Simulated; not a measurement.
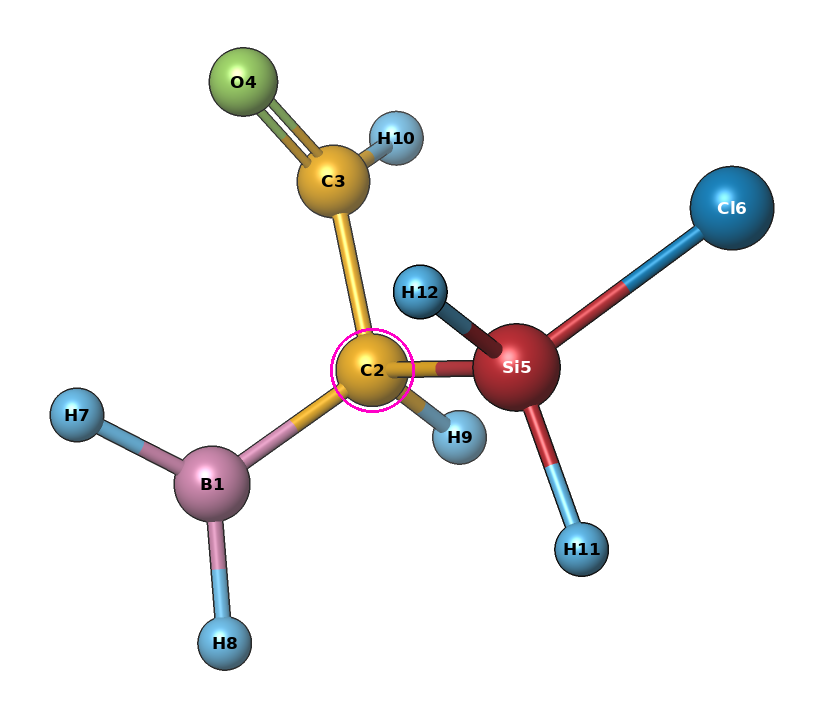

Depth is shown by fading: the farther an atom, the more it takes the colour of the background. Circles mark the stereogenic atoms. Computed geometry: PBE-D4/def2-SVP optimisation. No frequency run is at hand to confirm it as a minimum.

> Give the R/S and E/Z labels.

C2: S (priorities Si5 > C3 > B1 > H9).

Timing: the run behind this (12 atoms in its input) took 22 s of wall time on 4 threads of Arm Neoverse V1. The host was shared with other jobs. The program was a development build.
